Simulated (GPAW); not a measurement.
# Sc2C(OH)2 MXene monolayer: work function by functional and basis

Aim: the work function of both faces of Sc2C(OH)2 MXene monolayer, and its spread over functionals and bases.

Method: GPAW, PAW setups; layer in a repeated cell with vacuum, relaxation of atoms and in-plane cell, in the first sound run; inputs show where later runs differ, in GPAW 26.7.0.

## Step 1: Set-up

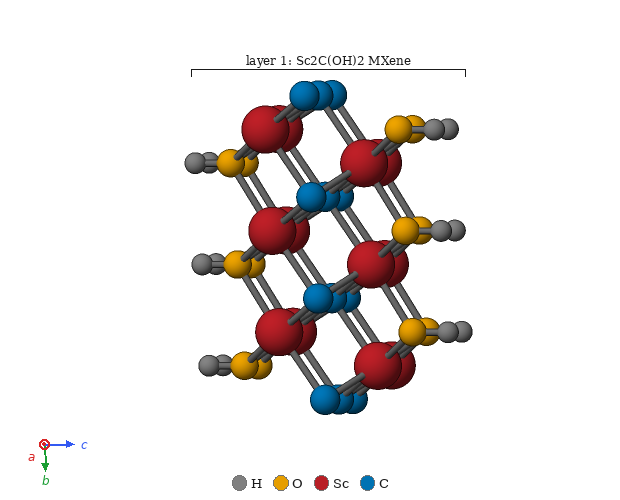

The cell as given, from the side, with the c axis across the page (hydrogen grey, oxygen orange, scandium red, carbon blue). 2×3×1 cells are drawn. Some periodic images of atoms are drawn too.

The cell holds 7 atoms: 2 H, 2 O, 2 Sc and 1 C. Its edges and angles: a = 3.226 Å, b = 3.226 Å, c = 20.810 Å, α = 90.0°, β = 90.0°, γ = 120.0°. Vacuum lies along c.

## Step 2: Relaxing the atoms

The atoms are relaxed first, since the surface dipole, and with it the work function, follows the positions of the outer layers.

The input, run.py:

```python
import json
import numpy as np
from ase import Atoms
from ase.filters import FrechetCellFilter
from ase.optimize import BFGS
from gpaw import GPAW, PW

slab = Atoms(
    ['H', 'O', 'Sc', 'C', 'Sc', 'O', 'H'],
    positions=[
        [-0.00000, 1.86258, 7.00000],
        [-0.00000, 1.86258, 7.98000],
        [1.61304, 0.93129, 9.13191],
        [0.00000, 0.00000, 10.40484],
        [-0.00000, 1.86258, 11.67776],
        [1.61304, 0.93129, 12.82968],
        [1.61304, 0.93129, 13.80968]],
    cell=[[3.22608, 0.0, 0.0], [-1.61304, 2.79387, 0.0], [0.0, 0.0, 20.8097]],
    pbc=[True, True, True])

slab.calc = GPAW(mode=PW(600), xc='PBE', kpts={'size': (12, 12, 1), 'gamma': True},
                 occupations={'name': 'fermi-dirac', 'width': 0.05}, nbands='160%',
                 convergence={'density': 1e-05}, maxiter=200,
                 symmetry={'tolerance': 1e-3}, txt='slab.txt')
result = {}
# The in-plane cell is free; stress needs a cell that repeats along all three vectors
path = []
opt = BFGS(FrechetCellFilter(slab, mask=[1, 1, 0, 0, 0, 1]), maxstep=0.2)
opt.attach(lambda: path.append((slab.get_potential_energy(), slab.positions.tolist(), slab.get_forces().tolist())))
result['relaxed'] = bool(opt.run(fmax=0.02, steps=45))
result['path'] = path
result['cell'] = slab.cell.tolist()
print('in-plane lattice', slab.cell.cellpar().round(4)[[0, 1, 5]])
energy = slab.get_potential_energy()
fermi = slab.calc.get_fermi_level()
v = slab.calc.get_electrostatic_potential().mean((0, 1)) - fermi
n = slab.calc.get_pseudo_density().mean((0, 1))
L = slab.cell[2, 2]
z = np.arange(len(v)) * L / len(v)
low, high = slab.positions[:, 2].min(), slab.positions[:, 2].max()
below, above = np.interp([low - 4.8, high + 4.8], z, v)
slopes = [np.interp(x, z, np.gradient(v, z)) for x in (low - 4.8, high + 4.8)]
eps = np.array([[slab.calc.get_eigenvalues(k, s) for k in range(len(slab.calc.get_ibz_k_points()))]
                for s in range(slab.calc.get_number_of_spins())]) - fermi
top, bottom = eps[eps < 0].max(), eps[eps > 0].min()
dipole = slab.get_dipole_moment()[2]
print(f'energy {energy:.4f} eV, Fermi level {fermi:.4f} eV, dipole {dipole:.5f} e A')
print(f'potential 4.8 A off the faces, from the Fermi level: lower {below:.4f} eV, upper {above:.4f} eV')
print(f'slope of the potential there: lower {slopes[0]:.5f}, upper {slopes[1]:.5f} eV/A')
print(f'nearest levels on the mesh: {top:.4f} and {bottom:.4f} eV')
print('magnetic moment', round(slab.get_magnetic_moment(), 3))
result.update(energy=energy, fermi=fermi, dipole=dipole, below=below, above=above, slopes=slopes, edges=[top, bottom],
              z=z.tolist(), v=v.tolist(), n=n.tolist(), positions=slab.positions.tolist(),
              forces=slab.get_forces(apply_constraint=False).tolist(), moments=slab.get_magnetic_moments().tolist())
json.dump(result, open('result.json', 'w'))
```

Command:

```bash
OMP_NUM_THREADS=1 OPENBLAS_NUM_THREADS=1 python run.py
```

The log of the run:

```text
Step          Energy          fmax
BFGS:    0      -46.016444        1.340351
BFGS:    1      -46.057709        0.792101
BFGS:    2      -46.082531        0.568561
BFGS:    3      -46.116370        0.442922
BFGS:    4      -46.130197        0.478117
BFGS:    5      -46.167220        0.287632
BFGS:    6      -46.175656        0.097953
BFGS:    7      -46.176199        0.012151
in-plane lattice [  3.2693   3.2693 120.    ]
energy -46.1760 eV, Fermi level 1.4465 eV, dipole -0.00032 e A
potential 4.8 A off the faces, from the Fermi level: lower 1.2985 eV, upper 1.2998 eV
slope of the potential there: lower -0.00133, upper 0.00071 eV/A
nearest levels on the mesh: -0.2079 and 0.1499 eV
magnetic moment 0.0
```

Elapsed: 12 min, on 1 thread of Arm Neoverse V1, shared host; peak memory 0.43 GiB.

This step gave:

```yaml
dipole_along_the_normal: -3.23e-4 e·Å
levels_nearest_the_fermi_level_on_the_mesh: -0.2079, 0.1499 eV from the Fermi level
```

The electrostatic potential energy of an electron (without an applied field's), less the Fermi level, planar mean oscillates, so the rows of the table below give means over windows of 1 Å about each position, cut where the curve ends. Its maxima inside the range that stand out by 2 % of the span (Å: eV): 7.2: 0.372, 8.3: -4.69, 10.0: -4.28, 10.8: -4.28, 12.5: -4.69, 13.6: 0.376. Its minima: 6.9: -0.587, 7.9: -8.85, 9.1: -14.6, 10.4: -8.88, 11.7: -14.6, 12.9: -8.85, 13.9: -0.583.

The electrostatic potential energy of an electron (without an applied field's), less the Fermi level, planar mean by z; means over each step:

```
z (Å)  electrostatic potential energy of an electron (without an applied field's), less the Fermi level, planar mean (eV)
    0                                                                                                                1.30
    1                                                                                                                1.30
    2                                                                                                                1.30
    3                                                                                                                1.30
    4                                                                                                                1.29
    5                                                                                                                1.27
    6                                                                                                                1.05
    7                                                                                                              -0.119
    8                                                                                                               -5.95
    9                                                                                                               -11.4
   10                                                                                                               -6.53
   11                                                                                                               -7.08
   12                                                                                                               -10.2
   13                                                                                                               -5.08
   14                                                                                                               0.121
   15                                                                                                                1.15
   16                                                                                                                1.28
   17                                                                                                                1.30
   18                                                                                                                1.30
   19                                                                                                                1.30
   20                                                                                                                1.30
```

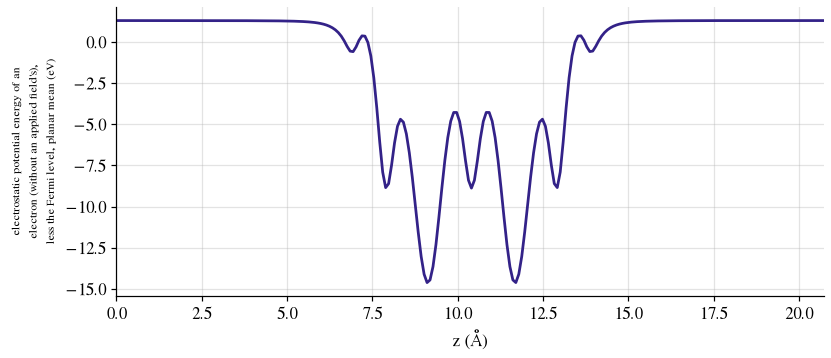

Electrostatic potential energy of an electron (without an applied field's), less the Fermi level, planar mean against z.

The pseudo valence density, planar mean oscillates, so the rows of the table below give means over windows of 1.21 Å about each position, cut where the curve ends. Its maxima inside the range that stand out by 2 % of the span (Å: e/Å³): 8.0: 0.812, 9.2: 1.21, 10.4: 0.474, 11.6: 1.21, 12.8: 0.812. Its minima: 8.5: 0.436, 9.9: 0.432, 10.9: 0.433, 12.3: 0.436.

The pseudo valence density, planar mean by z; means over each step:

```csv
z (Å),"pseudo valence density, planar mean (e/Å³)"
4.23,1.1e-4
5.45,0.00233
6.65,0.0934
7.87,0.578
9.07,0.835
10.29,0.460
11.50,0.825
12.71,0.612
13.91,0.160
15.12,0.00509
16.34,1.9e-4
17.54,2.3e-5
```

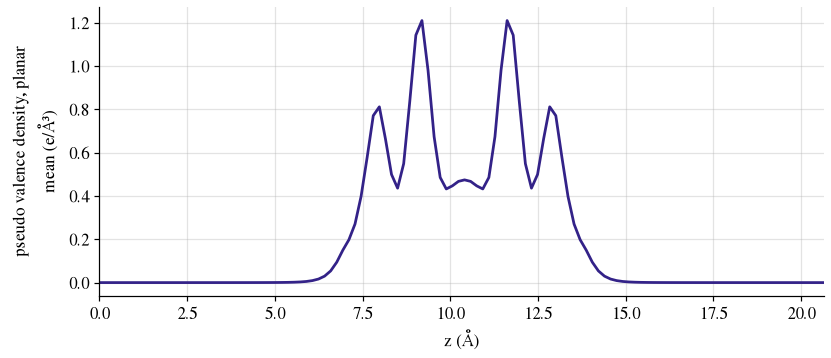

Pseudo valence density, planar mean against z.

The relaxation lowered the energy of the cell by 0.162 eV (energies extrapolated to zero smearing; the optimiser's log prints free energies). The largest force left on a free atom is 0.012 eV/Å.

## Step 3: The slab's potential

With the geometry fixed, the planar mean of the potential gives the vacuum level on each side.

This step: GPAW, PAW setups; slab in vacuum (GPAW 26.7.0).

The cell differs from the one that the last finished run ended in (c 20.810 → 20.961 Å).

The input, run.py:

```python
import json
import numpy as np
from ase import Atoms
from gpaw import GPAW, PW

slab = Atoms(
    ['H', 'O', 'Sc', 'C', 'Sc', 'O', 'H'],
    positions=[
        [-0.00000, 1.88751, 7.00000],
        [-0.00000, 1.88751, 7.96942],
        [1.63463, 0.94375, 9.21265],
        [-0.00000, -0.00000, 10.48046],
        [-0.00000, 1.88751, 11.74826],
        [1.63463, 0.94375, 12.99150],
        [1.63463, 0.94375, 13.96092]],
    cell=[[3.26926, 0.0, 0.0], [-1.63463, 2.83126, 0.0], [0.0, 0.0, 20.9609]],
    pbc=[True, True, False])

slab.calc = GPAW(mode=PW(500), xc='PBE', kpts={'size': (12, 12, 1), 'gamma': True},
                 occupations={'name': 'fermi-dirac', 'width': 0.05}, nbands='160%',
                 convergence={'density': 1e-05}, maxiter=200,
                 poissonsolver={'dipolelayer': 'xy'},
                 symmetry={'tolerance': 1e-3}, txt='slab.txt')
result = {}
energy = slab.get_potential_energy()
fermi = slab.calc.get_fermi_level()
v = slab.calc.get_electrostatic_potential().mean((0, 1)) - fermi
n = slab.calc.get_pseudo_density().mean((0, 1))
L = slab.cell[2, 2]
z = np.arange(len(v)) * L / len(v)
low, high = slab.positions[:, 2].min(), slab.positions[:, 2].max()
below, above = np.interp([low - 4.8, high + 4.8], z, v)
slopes = [np.interp(x, z, np.gradient(v, z)) for x in (low - 4.8, high + 4.8)]
eps = np.array([[slab.calc.get_eigenvalues(k, s) for k in range(len(slab.calc.get_ibz_k_points()))]
                for s in range(slab.calc.get_number_of_spins())]) - fermi
top, bottom = eps[eps < 0].max(), eps[eps > 0].min()
dipole = slab.get_dipole_moment()[2]
print(f'energy {energy:.4f} eV, Fermi level {fermi:.4f} eV, dipole {dipole:.5f} e A')
print(f'potential 4.8 A off the faces, from the Fermi level: lower {below:.4f} eV, upper {above:.4f} eV')
print(f'slope of the potential there: lower {slopes[0]:.5f}, upper {slopes[1]:.5f} eV/A')
print(f'nearest levels on the mesh: {top:.4f} and {bottom:.4f} eV')
print('magnetic moment', round(slab.get_magnetic_moment(), 3))
result.update(energy=energy, fermi=fermi, dipole=dipole, below=below, above=above, slopes=slopes, edges=[top, bottom],
              z=z.tolist(), v=v.tolist(), n=n.tolist(), positions=slab.positions.tolist(),
              forces=slab.get_forces(apply_constraint=False).tolist(), moments=slab.get_magnetic_moments().tolist())
json.dump(result, open('result.json', 'w'))
```

The log of the run:

```text
energy -45.4614 eV, Fermi level 1.4237 eV, dipole 0.00024 e A
potential 4.8 A off the faces, from the Fermi level: lower 1.3088 eV, upper 1.3044 eV
slope of the potential there: lower -0.00106, upper 0.00106 eV/A
nearest levels on the mesh: -0.2072 and 0.1494 eV
magnetic moment 0.0
```

The job ended after 81 s (1 thread; peak memory 0.26 GiB).

This step gave:

```
dipole along the normal                    : 2.39e-4 e·Å
levels nearest the Fermi level on the mesh : -0.2072, 0.1494 eV from the Fermi level
upper work function                        : 1.304 eV
lower work function                        : 1.309 eV
```

The electrostatic potential energy of an electron (without an applied field's), less the Fermi level, planar mean oscillates, so the rows of the table below give means over windows of 2 Å about each position, cut where the curve ends. Its maxima inside the range that stand out by 2 % of the span (Å: eV): 7.3: 0.403, 8.4: -4.68, 10.0: -4.22, 10.9: -4.22, 12.5: -4.69, 13.7: 0.399. Its minima: 7.0: -0.570, 8.0: -8.80, 9.2: -14.6, 10.5: -8.88, 11.8: -14.6, 13.0: -8.81, 13.9: -0.574.

The electrostatic potential energy of an electron (without an applied field's), less the Fermi level, planar mean by z; means over each step:

| z (Å) | electrostatic potential energy of an electron (without an applied field's), less the Fermi level, planar mean (eV) |
| --- | --- |
| 0 | 1.31 |
| 2 | 1.31 |
| 4 | 1.30 |
| 6 | 0.884 |
| 8 | -4.96 |
| 10 | -8.26 |
| 12 | -8.91 |
| 14 | -0.796 |
| 16 | 1.27 |
| 18 | 1.30 |
| 20 | 1.31 |

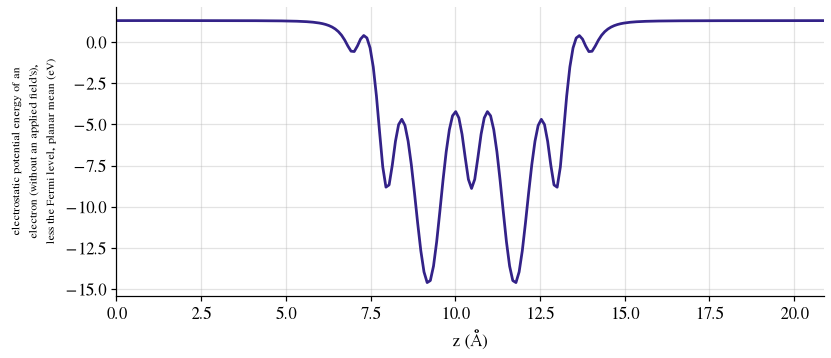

Electrostatic potential energy of an electron (without an applied field's), less the Fermi level, planar mean, plotted against z.

The pseudo valence density, planar mean oscillates, so the rows of the table below give means over windows of 1.12 Å about each position, cut where the curve ends. Its maxima inside the range that stand out by 2 % of the span (Å: e/Å³): 8.0: 0.812, 9.2: 1.21, 10.5: 0.474, 11.8: 1.21, 12.9: 0.812. Its minima: 8.6: 0.443, 9.9: 0.436, 11.0: 0.436, 12.4: 0.443.

Table of pseudo valence density, planar mean by z; means over each step:

| z (Å) | pseudo valence density, planar mean (e/Å³) |
| --- | --- |
| 3.92 | 5.6e-5 |
| 5.04 | 5.6e-4 |
| 6.16 | 0.0175 |
| 7.28 | 0.298 |
| 8.40 | 0.642 |
| 9.52 | 0.806 |
| 10.64 | 0.461 |
| 11.76 | 0.863 |
| 12.88 | 0.611 |
| 14.00 | 0.152 |
| 15.12 | 0.00616 |
| 16.24 | 2.6e-4 |
| 17.36 | 3.4e-5 |

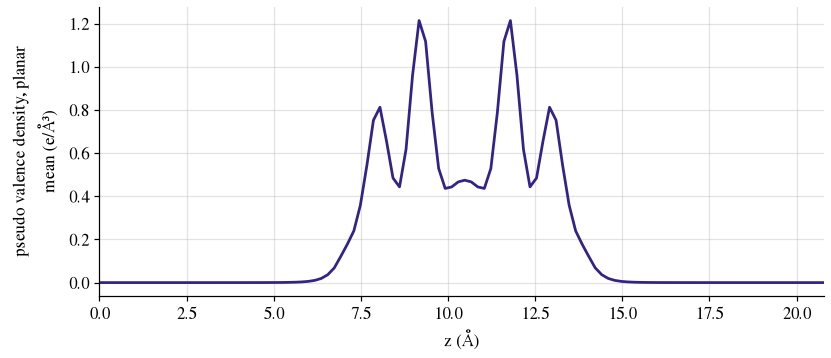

Pseudo valence density, planar mean, plotted against z.

Force by atom:

```
atom  x (eV/Å)  y (eV/Å)  z (eV/Å)   size
  H1     0.000     0.000    -0.094  0.094
  O2     0.000     0.000     0.111  0.111
 Sc3     0.000     0.000    -0.012  0.012
  C4     0.000     0.000     0.000  0.000
 Sc5     0.000     0.000     0.012  0.012
  O6     0.000     0.000    -0.111  0.111
  H7     0.000     0.000     0.094  0.094
```

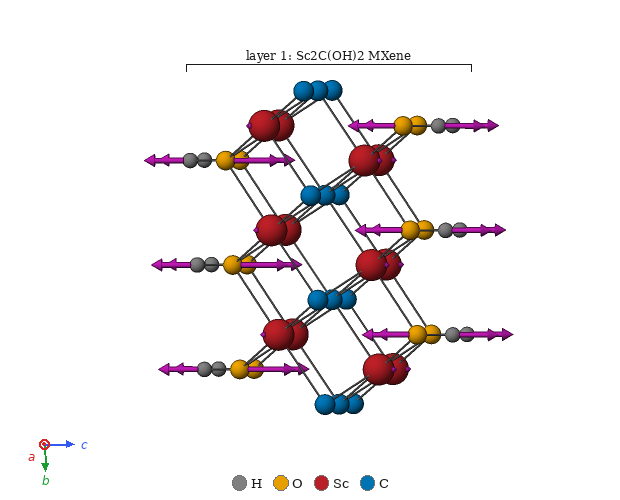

Force as arrows, the longest 0.111 eV/Å. 2×3×1 cells are drawn. Some periodic images of atoms are drawn too.

The potential is flat to 0.001 eV/Å where it is read, so the vacuum is wide enough.

## Step 4: Self-consistent run: xc = "RPBE"

The same geometry under RPBE, to see how far the functional moves the levels against the vacuum.

Edit run.py of step 3 so:

```diff
@@ -18,3 +18,3 @@
 
-slab.calc = GPAW(mode=PW(500), xc='PBE', kpts={'size': (12, 12, 1), 'gamma': True},
+slab.calc = GPAW(mode=PW(500), xc='RPBE', kpts={'size': (12, 12, 1), 'gamma': True},
                  occupations={'name': 'fermi-dirac', 'width': 0.05}, nbands='160%',
```

The log of the run:

```text
energy -43.4725 eV, Fermi level 1.4122 eV, dipole 0.00024 e A
potential 4.8 A off the faces, from the Fermi level: lower 1.3699 eV, upper 1.3655 eV
slope of the potential there: lower -0.00223, upper 0.00223 eV/A
nearest levels on the mesh: -0.1448 and 0.0836 eV
magnetic moment 0.0
```

Elapsed: 83 s, on 1 thread; peak memory 0.26 GiB.

This step gave:

| Quantity | Value |
| --- | --- |
| levels nearest the Fermi level on the mesh | -0.1448, 0.08363 eV from the Fermi level |
| upper work function | 1.366 eV |
| lower work function | 1.370 eV |

The electrostatic potential energy of an electron (without an applied field's), less the Fermi level, planar mean oscillates, so the rows of the table below give means over windows of 1.59 Å about each position, cut where the curve ends. Its maxima inside the range that stand out by 2 % of the span (Å: eV): 7.3: 0.373, 8.4: -4.76, 10.0: -4.27, 10.9: -4.27, 12.5: -4.76, 13.7: 0.369. Its minima: 7.0: -0.585, 8.0: -8.86, 9.2: -14.7, 10.5: -8.94, 11.8: -14.7, 13.0: -8.86, 13.9: -0.590.

Electrostatic potential energy of an electron (without an applied field's), less the Fermi level, planar mean against z; means over each step:

```csv
z (Å),"electrostatic potential energy of an electron (without an applied field's), less the Fermi level, planar mean (eV)"
0.80,1.37
2.39,1.37
3.98,1.36
5.57,1.24
7.16,-1.23
8.75,-9.56
10.34,-6.28
11.93,-9.53
13.52,-2.80
15.11,1.12
16.70,1.35
18.29,1.36
19.88,1.37
```

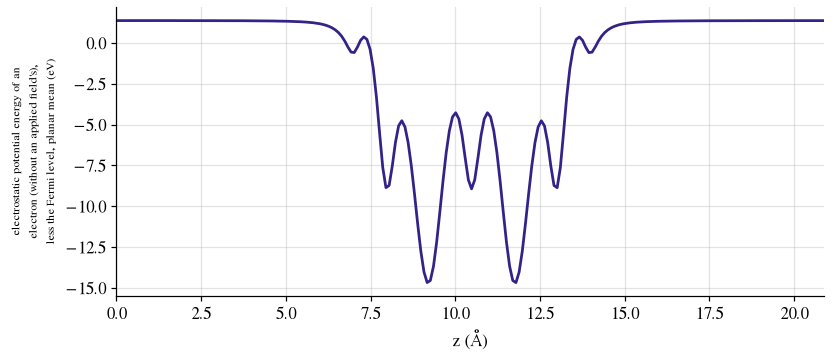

Electrostatic potential energy of an electron (without an applied field's), less the Fermi level, planar mean, plotted against z.

The pseudo valence density, planar mean oscillates, so the rows of the table below give means over windows of 1.12 Å about each position, cut where the curve ends. Its maxima inside the range that stand out by 2 % of the span (Å: e/Å³): 8.0: 0.813, 9.2: 1.21, 10.5: 0.474, 11.8: 1.21, 12.9: 0.813. Its minima: 8.6: 0.442, 9.9: 0.436, 11.0: 0.436, 12.4: 0.442.

Table of pseudo valence density, planar mean by z; means over each step:

```csv
z (Å),"pseudo valence density, planar mean (e/Å³)"
3.92,8.6e-5
5.04,6.4e-4
6.16,0.0175
7.28,0.298
8.40,0.642
9.52,0.806
10.64,0.461
11.76,0.863
12.88,0.611
14.00,0.152
15.12,0.00624
16.24,3.3e-4
17.36,5.7e-5
```

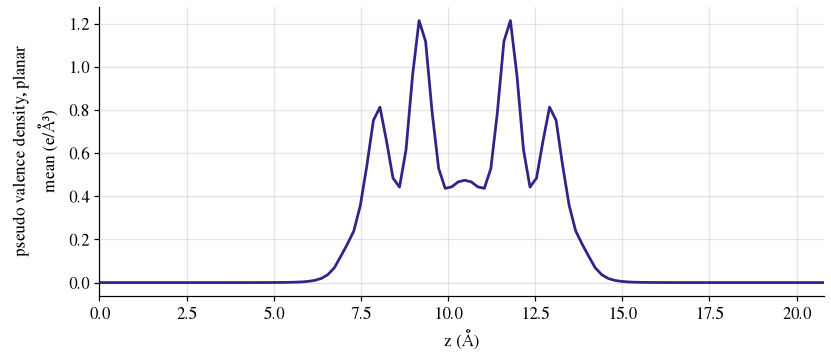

Pseudo valence density, planar mean, plotted against z.

Force by atom:

```csv
atom,x (eV/Å),y (eV/Å),z (eV/Å),size
H1,0.000,0.000,-0.101,0.101
O2,0.000,0.000,-0.104,0.104
Sc3,0.000,0.000,-0.038,0.038
C4,0.000,0.000,0.000,0.000
Sc5,0.000,0.000,0.038,0.038
O6,0.000,0.000,0.104,0.104
H7,0.000,0.000,0.101,0.101
```

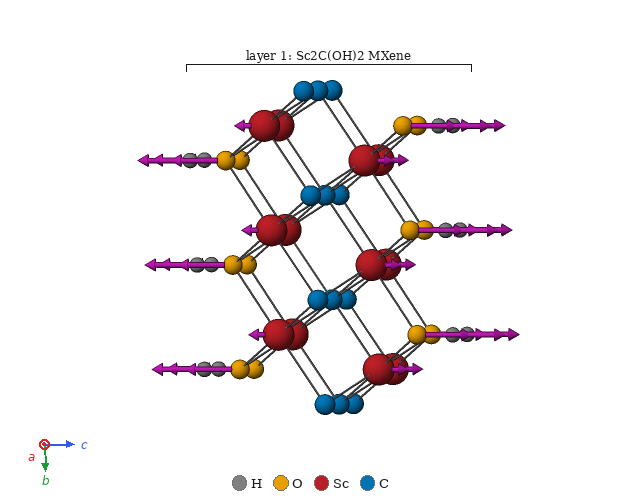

Force as arrows, the longest 0.104 eV/Å. 2×3×1 cells are drawn. Some periodic images of atoms are drawn too.

The upper face's work function is 1.366 eV, against 1.304 eV in the first plane-wave PBE run at this geometry.

[end of part 1 of 2]

[Logs are printed without paths, hosts, clocks, repeated set-up lines and the standing remarks that a program may print on its own settings, such as how far it seeks lower states.]

[Hosts, paths, dates, database ids (printed as entryN), source tags and the programs' standing remarks are cut or masked in the printed files.]
